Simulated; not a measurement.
# Quasi-harmonic thermodynamics of YC (hypothetical, Fm-3m), part 2 of 4

How much does YC (hypothetical) expand with temperature? The crystal structure is hypothetical: it was made by swapping elements on a known structure type.

DFT PBEsol, scalar-relativistic, plane waves, PAW.

So far. Step 2 (A first coarse run): The start is under -4.2 GPa at this level and looks like a metal on this mesh. Step 4 (Tight relaxation): The residual pressure is -0.0059 GPa, small enough for phonons.

## Step 5: Phonons on strained cells, q-mesh 2×2×2

Thermal expansion follows from how the free energy of the vibrations (and of the electrons in a metal) changes with strain, so the program makes strained cells, their phonons and a fit in one run.

File input.yaml:

```yaml
crystal:
  lattice:
    - [0.0, 2.5163843632, 2.5163843632]
    - [2.5163843632, 0.0, 2.5163843632]
    - [2.5163843632, 2.5163843632, 0.0]
  atoms:
    - { symbol: "Y", position: [0.0, 0.0, 0.0] }
    - { symbol: C, position: [0.5, 0.5, 0.5] }
kpoints:
  mp_grid: { grid: [16, 16, 16] }
hamiltonian:
  xc: pbesol
scf:
  occupations: { method: methfessel_paxton, width: 0.15 }
output:
  eigenvalues: true
phonons:
  method: dfpt
  qmesh: [2, 2, 2]
  temperatures: { t_max: 1200.0, t_step: 50 }
  thermal_expansion: {}
```

Started as:

```
> dft run input.yaml --threads 4 --pin off --max-ram 8192MiB --backend cpu --events-out ev --progress --plain --runs-dir out
```

Numbers of over 12 decimals in the logs are rounded to 6 here.

The program printed:

```text
[...]
Crystal: 2 atoms, lattice volume = 31.868 Å³
Basis set: ecut = 487.2 eV, 749 PW (Γ), exchange–correlation on 54×54×54 points (8 copies of the dense FFT grid, shifted against one another)
Bands: 12, of which v1, the nominal top of the filled ones, is band 8 counted from 1 (7 counted from 0)
Symmetry: 48 space group operations
[...]
k-points: 145 of 4096
[...]
SCF iter   1: F=—  HF=-4041.780781 eV  |F-HF|=—  |Δ(HF+E_count)|=         —  Δρ=8.08e-3  dr2=2.71e-2  ethr=1.77e-3  ⟨swp⟩=5.1  Hψ=8875  notcnv=0
[...]
SCF iter   7: F=-4041.773722 eV  HF=-4041.773722 eV  |F-HF|=0.00e0  |Δ(HF+E_count)|=  4.67e-10  S|Δr|=    0.00e0  Δρ=1.04e-7  dr2=1.41e-12  ethr=1.00e-12  ⟨swp⟩=4.5  Hψ=8232  notcnv=0
SCF 1 converged in 7 iterations: F = -4041.773722 eV  dr2 = 1.41e-12
[...]
relax step   1: F+E_penalty+E_count = -4041.77372189 eV  Δ(F+E_penalty+E_count) = +0.000e0 eV  max|allowed force component| = 1.972e-29 eV/Å  Δτ_max = 0.0000 Å  (7 SCF iters, accepted)
SCF converged after 7 iterations
[...]
Free energy (F): -4041.773722 eV
[...]
Internal energy: -4041.774294 eV  (E = F + TS)
E sigma→0 (E₀):  -4041.773865 eV
Entropy (-TS):   0.000572 eV (0.286 meV/atom)
Fermi energy:    10.384442 eV
[...]
--- Stress (GPa, compression-positive) ---
       -0.000440      -0.000000      -0.000000
        0.000000      -0.000440      -0.000000
        0.000000      -0.000000      -0.000440
  P = ⅓ Tr σ = -0.0004 GPa (-0.004 kbar)
--- Band table (eV; the first three rows and the last of 145) ---
  k-point 0: bands = [... 4 lower, 0.9078, 12.0041, 12.0041, 12.0041, 13.7450, 13.7450, 13.7450, 15.4954]
  k-point 1: bands = [... 4 lower, 0.9833, 11.6623, 11.7839, 11.7839, 13.8602, 13.8602, 13.8737, 15.7654]
  k-point 2: bands = [... 4 lower, 1.2006, 10.9147, 11.2990, 11.2990, 14.0844, 14.1455, 14.1455, 16.4524]
  k-point 144: bands = [... 4 lower, 2.3906, 9.3776, 9.7169, 9.7169, 15.1064, 15.1064, 18.3098, 18.7732]
── thermal expansion: 3 new cells, 3 in all ──
thermal expansion: relaxation of cell 2
thermal expansion: relaxation of cell 3
── thermal expansion: 2 new cells, 5 in all ──
thermal expansion: relaxation of cell 4
thermal expansion: lower-state search of cell 4
thermal expansion: electrons of cell 4
thermal expansion: phonons of cell 4
thermal expansion: relaxation of cell 5
thermal expansion: electrons of cell 1
thermal expansion: electrons of cell 2
thermal expansion: electrons of cell 3
thermal expansion: electrons of cell 5
thermal expansion: phonons of cell 5
── thermal expansion: 5 new cells, 10 in all ──
thermal expansion: relaxation of cell 6
thermal expansion: relaxation of cell 7
thermal expansion: relaxation of cell 8
thermal expansion: relaxation of cell 9
thermal expansion: relaxation of cell 10
thermal expansion: electrons of cell 6
thermal expansion: electrons of cell 7
thermal expansion: electrons of cell 8
thermal expansion: electrons of cell 9
thermal expansion: electrons of cell 10
thermal expansion: phonons of cell 6
thermal expansion: phonons of cell 7
--- Relaxed structure (1 steps of the walk, 1 accepted, 0 SCFs on fresh bases) ---
  F+E_penalty+E_count = -4041.77372189 eV   max|allowed force component| = 1.972e-29 eV/Å
  atoms:
    - { symbol: Y, position: [0.0, 0.0, 0.0] }
    - { symbol: C, position: [0.500000, 0.500000, 0.500000] }
--- Thermal expansion: 10 cells in 3 rounds, 0 GPa ---
  no lower state was reached at cell 4; its state was not examined: fill_not_monotonic
  without vibrations: a 3.55870, b 3.55870, c 3.55870 Å, V 31.8684 Å³, B 133.26 GPa
  at 0 K: a 3.56482, b 3.56482, c 3.56482 Å, V 32.0330 Å³, B 130.43 GPa
  zero-point expansion: a +0.172, b +0.172, c +0.172, V +0.517 %
      T/K        a/Å        b/Å        c/Å       V/Å³ | expansion of a, b, c, V (1e-6/K)   | that of V in the mean from 25 °C | C_P, C_V (J/mol K of the cell) | B_T, B_S (GPa)
     0.00    3.56482    3.56482    3.56482    32.0330 |    0.00    0.00    0.00    0.00 |   13.88 |     0.000     0.000 |   130.43   130.43
   150.00    3.56603    3.56603    3.56603    32.0656 |    5.40    5.40    5.40   16.19 |   21.11 |    31.663    31.565 |   129.10   129.50
   298.15    3.56975    3.56975    3.56975    32.1661 |    8.15    8.15    8.15   24.45 |       - |    45.041    44.606 |   126.04   127.27
   400.00    3.57287    3.57287    3.57287    32.2506 |    8.95    8.95    8.95   26.86 |   25.79 |    48.377    47.683 |   123.74   125.54
   550.00    3.57790    3.57790    3.57790    32.3869 |    9.74    9.74    9.74   29.23 |   27.25 |    51.097    49.996 |   120.22   122.87
   700.00    3.58331    3.58331    3.58331    32.5340 |   10.39   10.39   10.39   31.17 |   28.46 |    52.945    51.392 |   116.61   120.13
   850.00    3.58907    3.58907    3.58907    32.6911 |   11.02   11.02   11.02   33.05 |   29.57 |    54.527    52.464 |   112.90   117.34
  1000.00    3.59517    3.59517    3.59517    32.8583 |   11.66   11.66   11.66   34.99 |   30.66 |    56.049    53.407 |   109.09   114.49
  1150.00    3.60165    3.60165    3.60165    33.0362 |   12.36   12.36   12.36   37.07 |   31.75 |    57.588    54.282 |   105.19   111.60
  1200.00    3.60390    3.60390    3.60390    33.0981 |   12.60   12.60   12.60   37.80 |   32.13 |    58.110    54.561 |   103.87   110.62
  the static fit leaves 0.000 meV an atom of the energies and, of the stresses, 0.000 GPa of each cell's largest along a strain (root mean squares over the cells), whose Pulay part it has at -0.011 GPa
  vibrations' free energy: its fit passes through its cells
  the electrons' free energy at temperature is in it; its fit leaves 0.0012 meV an atom at the most
  free energies summed between the sampled wave vectors
  estimated error of the fitted expansion in any direction: up to 0.033e-6/K, at 1200 K, with few degrees of freedom (an estimate, not a bound: it was exceeded on models of known expansion)
  by sums over the sampled wave vectors an expansion of the volume parts by up to 3.94e-6/K
  by a static energy of one degree less an expansion of the volume parts by up to 0.03e-6/K
```

The job ended after 5.1 min (4 threads of Arm Neoverse V2, shared host; peak memory 1.4 GiB).

This step gave:

* pressure: -4.40e-4 GPa
* volume expansion coefficient at 298 K: 24.45 1e-6/K
* C_P at 298 K: 22.52 J/mol-atom/K
* entropy at 298 K: 24.42 J/mol-atom/K
* isothermal bulk modulus at 298 K: 126.0 GPa
* Grüneisen parameter at 298 K: 1.338
* volume at 298 K: 16.08 Å³/atom
* principal linear expansion coefficients at 298 K: 8.151, 8.151, 8.151 1e-6/K

Strained cells of the study; zero-point energy where phonons were solved; the pressures are stresses at a fixed cutoff and can carry an offset from the finite basis. Expansion cells, by row:

```csv
cell,|a| (Å),|b| (Å),|c| (Å),V (Å³/atom),E - E_lowest (meV/atom),"pressure, compression positive (GPa)",gap (eV),zero-point energy (meV/atom)
1,3.559,3.559,3.559,15.93,0,-0.011,-,-
2,3.587,3.587,3.587,16.32,3.727,-3.046,-,-
3,3.53,3.53,3.53,15.56,3.848,3.332,-,-
4,3.559,3.559,3.559,15.94,0,-0.036,-,47.89
5,3.577,3.577,3.577,16.18,1.507,-1.969,-,46.88
6,3.597,3.597,3.597,16.45,6.639,-4.008,-,45.71
7,3.616,3.616,3.616,16.72,14.72,-5.804,-,44.59
8,3.524,3.524,3.524,15.47,5.977,4.196,-,-
9,3.541,3.541,3.541,15.7,1.46,2.017,-,-
10,3.645,3.645,3.645,17.12,32.49,-8.277,-,-
```

Quasi-harmonic; a, b, c are the run's own cell vectors. Expansion, by row:

```csv
T (K),a (Å),b (Å),c (Å),alpha (deg),beta (deg),gamma (deg),cell volume (Å³/cell),alpha_a (1e-6/K),alpha_b (1e-6/K),alpha_c (1e-6/K),alpha_V (1e-6/K),C_P (J/mol-atom/K),C_V (J/mol-atom/K),S (J/mol-atom/K),B_T (GPa),B_S (GPa),Grueneisen,extrapolation,fit error (1e-6/K)
0,3.565,3.565,3.565,60,60,60,32.03,0,0,0,0,0,0,0,130.4,130.4,-,0,0
50,3.565,3.565,3.565,60,60,60,32.03,0.88,0.88,0.88,2.64,3.195,3.195,1.176,130.4,130.4,1.04,0,0
100,3.565,3.565,3.565,60,60,60,32.04,3.35,3.35,3.35,10.05,10.46,10.45,5.667,129.9,130.1,1.205,0,0
150,3.566,3.566,3.566,60,60,60,32.07,5.4,5.4,5.4,16.19,15.83,15.78,11,129.1,129.5,1.279,0,0
200,3.567,3.567,3.567,60,60,60,32.09,6.72,6.72,6.72,20.17,19.16,19.06,16.05,128.1,128.8,1.311,0,0
250,3.568,3.568,3.568,60,60,60,32.13,7.58,7.58,7.58,22.74,21.22,21.06,20.57,127.1,128.1,1.328,0,0.01
298.1,3.57,3.57,3.57,60,60,60,32.17,8.15,8.15,8.15,24.45,22.52,22.3,24.42,126,127.3,1.338,0,0.01
300,3.57,3.57,3.57,60,60,60,32.17,8.17,8.17,8.17,24.51,22.56,22.34,24.56,126,127.2,1.339,0,0.01
350,3.571,3.571,3.571,60,60,60,32.21,8.61,8.61,8.61,25.82,23.5,23.21,28.11,124.9,126.4,1.347,0,0.01
400,3.573,3.573,3.573,60,60,60,32.25,8.95,8.95,8.95,26.86,24.19,23.84,31.3,123.7,125.5,1.354,0,0.01
450,3.575,3.575,3.575,60,60,60,32.29,9.25,9.25,9.25,27.74,24.73,24.32,34.18,122.6,124.7,1.36,0,0.01
500,3.576,3.576,3.576,60,60,60,32.34,9.51,9.51,9.51,28.52,25.17,24.69,36.81,121.4,123.8,1.365,0,0.01
550,3.578,3.578,3.578,60,60,60,32.39,9.74,9.74,9.74,29.23,25.55,25,39.23,120.2,122.9,1.371,0,0.01
600,3.58,3.58,3.58,60,60,60,32.43,9.97,9.97,9.97,29.9,25.88,25.26,41.47,119,122,1.376,0,0.01
650,3.581,3.581,3.581,60,60,60,32.48,10.18,10.18,10.18,30.54,26.19,25.49,43.55,117.8,121,1.381,0,0.01
700,3.583,3.583,3.583,60,60,60,32.53,10.39,10.39,10.39,31.17,26.47,25.7,45.5,116.6,120.1,1.386,0,0.01
750,3.585,3.585,3.585,60,60,60,32.59,10.6,10.6,10.6,31.8,26.74,25.89,47.34,115.4,119.2,1.391,0,0.01
800,3.587,3.587,3.587,60,60,60,32.64,10.81,10.81,10.81,32.42,27.01,26.06,49.07,114.1,118.3,1.395,0,0.01
850,3.589,3.589,3.589,60,60,60,32.69,11.02,11.02,11.02,33.05,27.26,26.23,50.72,112.9,117.3,1.4,0,0.02
900,3.591,3.591,3.591,60,60,60,32.75,11.23,11.23,11.23,33.68,27.52,26.39,52.28,111.6,116.4,1.405,0,0.02
950,3.593,3.593,3.593,60,60,60,32.8,11.44,11.44,11.44,34.33,27.77,26.55,53.77,110.4,115.5,1.41,0,0.02
1000,3.595,3.595,3.595,60,60,60,32.86,11.66,11.66,11.66,34.99,28.02,26.7,55.21,109.1,114.5,1.414,0,0.02
1050,3.597,3.597,3.597,60,60,60,32.92,11.89,11.89,11.89,35.66,28.28,26.85,56.58,107.8,113.5,1.419,0,0.02
1100,3.599,3.599,3.599,60,60,60,32.98,12.12,12.12,12.12,36.36,28.54,27,57.9,106.5,112.6,1.424,0,0.02
1150,3.602,3.602,3.602,60,60,60,33.04,12.36,12.36,12.36,37.07,28.79,27.14,59.17,105.2,111.6,1.429,0,0.02
1200,3.604,3.604,3.604,60,60,60,33.1,12.6,12.6,12.6,37.8,29.05,27.28,60.41,103.9,110.6,1.434,0,0.03
```

Table of expansion coefficient by temperature; values in 1e-6/K:

```csv
temperature (K),volume,principal 1
0,0,0
100,10.1,3.35
200,20.2,6.72
298,24.4,8.15
350,25.8,8.61
450,27.7,9.25
550,29.2,9.74
600,29.9,9.97
700,31.2,10.4
800,32.4,10.8
900,33.7,11.2
1000,35.0,11.7
1100,36.4,12.1
1200,37.8,12.6
```

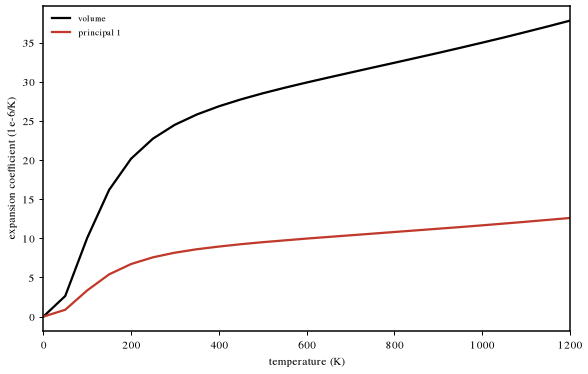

Expansion coefficient, plotted against temperature.

At 298 K the volume expansion is 24.5 × 10⁻⁶/K and B_T is 126 GPa. The q-mesh is coarse, so this is a first estimate. The program raised the cutoff to 487.2 eV by itself: with no cutoff typed, the study takes about 1.16 times the default for its relaxations and scales it with the volume for the phonons.

(Part 2 of 4 ends here.)

[Logs are printed without paths, hosts, clocks, repeated set-up lines and the standing remarks that a program may print on its own settings, such as how far it seeks lower states.]

[Hosts, paths, dates, database ids (printed as entryN), source tags and the programs' standing remarks are cut or masked in the printed files.]

[A step with changed settings may run another functional than the one named; its input shows which.]
